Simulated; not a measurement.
# Li(100) / 5.25 Å vacuum / Li(100) under bias, part 2 of 2

Wanted: I(V), the biased transmission and the potential profile of Li(100) / 5.25 Å vacuum / Li(100).

unnamed code; plane-wave DFT, PBE, PAW files; density and current solved under bias between two reservoirs (Landauer), atoms on ideal sites.

So far. Step 2 (Current against voltage): The biased cycles converged, and the potential of a lead differs from one period to the next by at most 44 meV, within some hundredths of an eV as wanted.

### 4. The same junction, with changed settings: output.current_voltage.bias = [0.1, 0.8, -1.5]

The run is repeated with changed settings as a check of sensitivity.

i

This step: plane-wave DFT, PBE, PAW files; density and current solved under bias between two reservoirs (Landauer), atoms on ideal sites; changed: output.current_voltage.bias = [0.1, 0.8, -1.5].

The input, input.yaml:

```yaml
crystal:
  lattice:
    - [3.51, 0.0, 0.0]
    - [0.0, 3.51, 0.0]
    - [0.0, 0.0, 64.88]
  atoms:
    - { symbol: Li, position: [0.0, 0.0, 0.107891492] }
    - { symbol: Li, position: [0.5, 0.5, 0.1349414303] }
    - { symbol: Li, position: [0.0, 0.0, 0.1619913687] }
    - { symbol: Li, position: [0.5, 0.5, 0.189041307] }
    - { symbol: Li, position: [0.0, 0.0, 0.2160912454] }
    - { symbol: Li, position: [0.5, 0.5, 0.2431411837] }
    - { symbol: Li, position: [0.0, 0.0, 0.2701911221] }
    - { symbol: Li, position: [0.5, 0.5, 0.2972410604] }
    - { symbol: Li, position: [0.0, 0.0, 0.3242909988] }
    - { symbol: Li, position: [0.5, 0.5, 0.3513409371] }
    - { symbol: Li, position: [0.0, 0.0, 0.3783908755] }
    - { symbol: Li, position: [0.5, 0.5, 0.4054408138] }
    - { symbol: Li, position: [0.0, 0.0, 0.4324907522] }
    - { symbol: Li, position: [0.5, 0.5, 0.4595406905] }
    - { symbol: Li, position: [0.5, 0.5, 0.5404593095] }
    - { symbol: Li, position: [0.0, 0.0, 0.5675092478] }
    - { symbol: Li, position: [0.5, 0.5, 0.5945591862] }
    - { symbol: Li, position: [0.0, 0.0, 0.6216091245] }
    - { symbol: Li, position: [0.5, 0.5, 0.6486590629] }
    - { symbol: Li, position: [0.0, 0.0, 0.6757090012] }
    - { symbol: Li, position: [0.5, 0.5, 0.7027589396] }
    - { symbol: Li, position: [0.0, 0.0, 0.7298088779] }
    - { symbol: Li, position: [0.5, 0.5, 0.7568588163] }
    - { symbol: Li, position: [0.0, 0.0, 0.7839087546] }
    - { symbol: Li, position: [0.5, 0.5, 0.810958693] }
    - { symbol: Li, position: [0.0, 0.0, 0.8380086313] }
    - { symbol: Li, position: [0.5, 0.5, 0.8650585697] }
    - { symbol: Li, position: [0.0, 0.0, 0.892108508] }
kpoints:
  mp_grid: { grid: [6, 6, 1] }
hamiltonian:
  xc: pbe
scf:
  occupations: { method: fermi_dirac, width: 0.1 }
  max_iter: 80
output:
  current_voltage:
    leads: [[6, 8], [20, 22]]
    bias: [0.1, 0.8, -1.5]
    kmesh: [12, 12]
    de: 0.036
    electrode_ends: [13, 14]
  write_potential: true
  write_density: true
  volumetric_format: npy
```

Launch:

```bash
dft run input.yaml --threads 8 --pin off --max-ram 14336MiB --backend cpu --events-out ev --progress --plain --runs-dir out
```

Numbers of over 12 decimals in the logs are rounded to 6 here.

The program printed:

```text
[...]
Crystal: 28 atoms, lattice volume = 799.328 Å³
Basis set: ecut = 420 eV, 15573 PW (Γ)
Bands: 70, of which v1, the nominal top of the filled ones, is band 42 counted from 1 (41 counted from 0)
Symmetry: 16 space group operations
[...]
k-points: 10 of 36
[...]
SCF iter   1: F=—  HF=-5730.086431 eV  |F-HF|=—  |Δ(HF+E_count)|=         —  Δρ=6.91e-4  dr2=1.21e-1  ethr=1.77e-3  ⟨swp⟩=13.7  Hψ=4874  notcnv=0  defer=44
[...]
SCF iter   7: F=-5730.089024 eV  HF=-5730.089024 eV  |F-HF|=2.07e-9  |Δ(HF+E_count)|=   5.29e-8  Δρ=5.23e-7  dr2=4.56e-9  ethr=1.19e-10  ⟨swp⟩=22.3  Hψ=3183  notcnv=0
SCF 1 converged in 7 iterations: F = -5730.089024 eV  dr2 = 4.56e-9
[...]
bias +0 V, iteration  1: dr2 1.10e-3 eV, mean Fermi level -0.0644 eV
bias +0 V, iteration  2: dr2 1.40e-5 eV, mean Fermi level -0.0631 eV
bias +0 V, iteration  3: dr2 1.53e-6 eV, mean Fermi level -0.0628 eV
bias +0 V, iteration  4: dr2 9.53e-8 eV, mean Fermi level -0.0627 eV
bias +0.1 V, iteration  1: dr2 5.90e0 eV, mean Fermi level -0.0626 eV
bias +0.1 V, iteration  2: dr2 4.00e-4 eV, mean Fermi level -0.0630 eV
bias +0.1 V, iteration  3: dr2 5.56e-5 eV, mean Fermi level -0.0627 eV
bias +0.1 V, iteration  4: dr2 4.29e-7 eV, mean Fermi level -0.0627 eV
bias +0.1 V, iteration  5: dr2 3.67e-8 eV, mean Fermi level -0.0627 eV
bias +0.8 V, iteration  1: dr2 1.99e2 eV, mean Fermi level -0.0650 eV
bias +0.8 V, iteration  2: dr2 2.72e-1 eV, mean Fermi level -0.0764 eV
bias +0.8 V, iteration  3: dr2 5.25e-3 eV, mean Fermi level -0.0630 eV
bias +0.8 V, iteration  4: dr2 8.10e-4 eV, mean Fermi level -0.0647 eV
bias +0.8 V, iteration  5: dr2 4.67e-5 eV, mean Fermi level -0.0640 eV
bias +0.8 V, iteration  6: dr2 2.18e-6 eV, mean Fermi level -0.0640 eV
bias +0.8 V, iteration  7: dr2 2.81e-7 eV, mean Fermi level -0.0640 eV
bias +0.8 V, iteration  8: dr2 2.69e-8 eV, mean Fermi level -0.0639 eV
bias -1.5 V, iteration  1: dr2 1.35e-1 eV, mean Fermi level -0.0674 eV
bias -1.5 V, iteration  2: dr2 8.15e-4 eV, mean Fermi level -0.0687 eV
bias -1.5 V, iteration  3: dr2 4.64e-4 eV, mean Fermi level -0.0691 eV
bias -1.5 V, iteration  4: dr2 1.67e-5 eV, mean Fermi level -0.0694 eV
bias -1.5 V, iteration  5: dr2 6.78e-7 eV, mean Fermi level -0.0695 eV
bias -1.5 V, iteration  6: dr2 7.98e-8 eV, mean Fermi level -0.0696 eV
transmission: 86 of 840 steps passed
transmission: 176 of 840 steps passed
[...]
transmission: 840 of 840 steps passed
[...]
SCF converged after 7 iterations
Free energy (F): -5730.089024 eV
[...]
Internal energy: -5729.628843 eV  (E = F + TS)
E sigma→0 (E₀):  -5729.858933 eV
Entropy (-TS):   -0.460181 eV (-16.435 meV/atom)
Fermi energy:    -0.063314 eV
[...]
--- Band table (eV; the first three rows and the last of 10) ---
  k-point 0: bands = [... 38 lower, -2.0848, -2.0465, -1.5745, -1.5064, -1.0274, -0.9082, -0.4492, -0.2603, ... 24 higher]
  k-point 1: bands = [... 38 lower, -1.8301, -1.7945, -1.3214, -1.2584, -0.7760, -0.6661, -0.2017, -0.0268, ... 24 higher]
  k-point 2: bands = [... 38 lower, -1.0863, -1.0585, -0.6052, -0.5588, -0.1080, -0.0331, 0.3674, 0.4710, ... 24 higher]
  k-point 9: bands = [... 38 lower, 0.6839, 0.6839, 1.0429, 1.0429, 1.0486, 1.0486, 1.5043, 1.5043, ... 24 higher]
--- Current–voltage curve ---
[...]
electrodes : end at 29.81 and 35.07 Å
  density    : 126 bands, filled at a thermal energy of 1.000e-1 eV; current at 300 K
[...]
-1.5    -2.0786e-5          -2.1382e-5           -2.0778e-5      2.2688e-10     -1.347          -3.18e-2           44.1   6
  At 0 V the conductance is 1.5093e-5 S, 1.2251e14 S/m².
```

Run time: 5.2 min. Hardware: 8 threads of Arm Neoverse V1, shared host; peak memory 4.8 GiB.

This step gave:

```yaml
current_at_0p1_v: 1.51e-6 A
voltage_drop_at_0p1_v: 0.09035 V
current_at_0p8_v: 1.20e-5 A
voltage_drop_at_0p8_v: 0.7238 V
current_at_minus_1p5_v: -2.08e-5 A
voltage_drop_at_minus_1p5_v: -1.347 V
i_v_at_the_lowest_positive_bias_per_cell: 0.1944 G₀
```

Cell area 12.320 Å². Current through one cell, I against bias:

```
bias (V)  current through one cell, I (μA)
  -1.500                             -20.8
   0.000                                 0
   0.100                              1.51
   0.800                              12.0
```

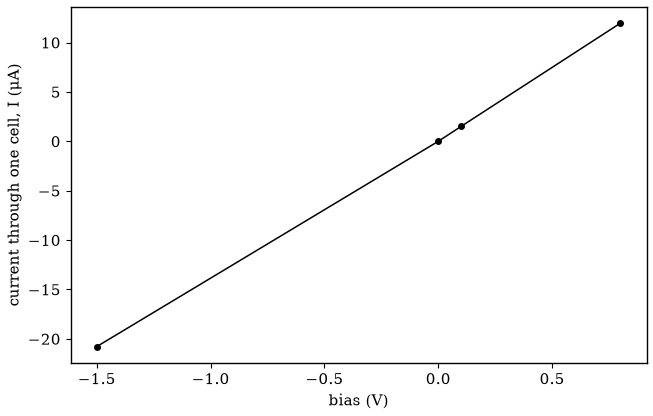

Current through one cell, I against bias.

Curves for up to five of the biases; the window between the two Fermi levels is ±V/2. The transmission per spin, zone mean by energy, zero at the mean Fermi level; read off at these points:

```
energy (eV)    0 V  0.1 V   0.8 V  -1.5 V
       -1.0      -      -       -  0.0445
       -0.8      -      -       -  0.0623
       -0.6      -      -  0.0853  0.0836
       -0.4      -      -   0.119   0.113
       -0.2  0.151  0.150   0.153   0.145
        0.0  0.192  0.194   0.193   0.178
        0.2  0.245  0.246   0.240   0.208
        0.4      -      -   0.272   0.277
        0.6      -      -   0.316   0.259
        0.8      -      -       -   0.263
        1.0      -      -       -   0.288
```

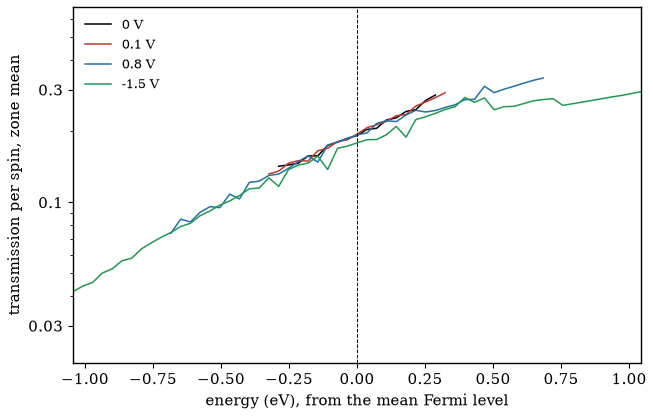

Transmission per spin, zone mean, plotted against energy.

Table of open channels of the leads at 0 V, zone mean by energy, zero at the Fermi level:

```
energy (eV)  channels left  channels right
     -0.288           1.03            1.03
     -0.252           1.03            1.03
     -0.216           1.03            1.03
     -0.180           1.12            1.12
     -0.144           1.12            1.12
     -0.108           1.17            1.17
     -0.072           1.17            1.17
     -0.036           1.17            1.17
      0.000           1.23            1.23
      0.036           1.23            1.23
      0.072           1.17            1.17
      0.108           1.23            1.23
      0.144           1.26            1.26
      0.180           1.28            1.28
      0.216           1.23            1.23
      0.252           1.34            1.34
      0.288           1.34            1.34
```

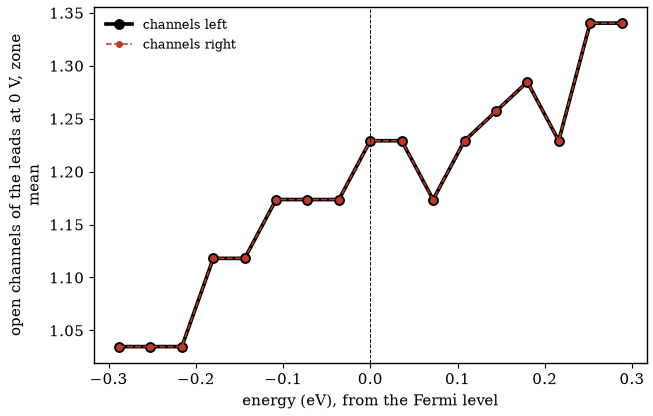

Open channels of the leads at 0 V, zone mean, plotted against energy.

The Hartree potential energy less that at 0 V, planar mean by z:

```
z (Å)  0.1 V (eV)  0.8 V (eV)  -1.5 V (eV)
    0     -4.9e-4     0.00148      0.00585
    5      0.0461       0.373       -0.698
   10      0.0494       0.394       -0.751
   15      0.0467       0.372       -0.726
   20      0.0453       0.361       -0.661
   25      0.0460       0.367       -0.701
   30      0.0473       0.381       -0.694
   35     -0.0464      -0.374        0.717
   40     -0.0463      -0.372        0.685
   45     -0.0449      -0.359        0.678
   50     -0.0468      -0.381        0.697
   55     -0.0492      -0.398        0.738
   60     -0.0457      -0.363        0.691
```

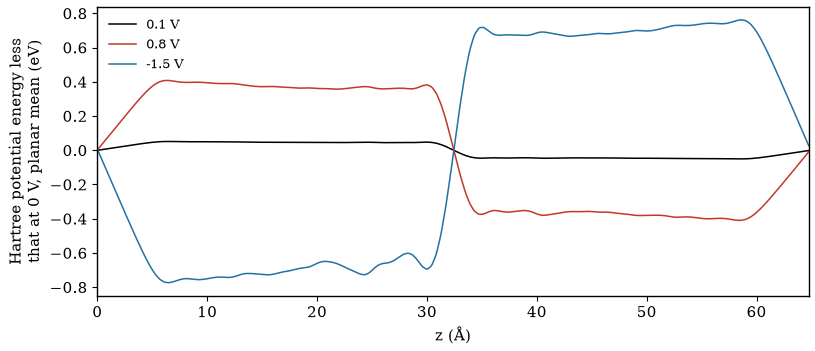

Hartree potential energy less that at 0 V, planar mean, plotted against z.

The currents are -2.08e-5 A at -1.5 V, 1.51e-6 A at 0.1 V and 1.20e-5 A at 0.8 V.

### 5. Outcome

```
conductance at 0 V       : 1.2e14 S/m²
current density at 0.3 V : 3.69e13 A/m²
current density at 0.6 V : 7.41e13 A/m²
current density at 1 V   : 1.20e14 A/m²
current density at 1.5 V : 1.69e14 A/m²
current density at 2 V   : 2.02e14 A/m²
current density at 2.5 V : 2.02e14 A/m²
current density at 3 V   : 1.80e14 A/m²
voltage drop at 3 V      : 2.83 V
```

In words: The junction passes 1.8e14 A/m² at 3 V and has a conductance of 1.2e14 S/m² at 0 V. With 0.19 G0 per surface cell the junction lies between tunnelling and contact. 94.5 % of the bias falls between the cuts in the two leads at 3 V, the rest at the reservoirs. I/V changes by a factor of 0.49 from 0.3 to 3 V: the curve is sublinear. It stays within a tenth of its first value up to 1.5 V. The current falls between 2.5 and 3 V, a negative differential conductance; with so few voltages its onset is rough. At such a bias the atoms are still frozen at their places and the functional is that of the ground state; both are approximations. On every other k-point the current differs by up to 6.2 % (at 3 V), a sign, though no proof, that the mesh serves.

[Logs are printed without paths, hosts, clocks, repeated set-up lines and the standing remarks that a program may print on its own settings, such as how far it seeks lower states.]

[Hosts, paths, dates, database ids (printed as entryN), source tags and the programs' standing remarks are cut or masked in the printed files.]
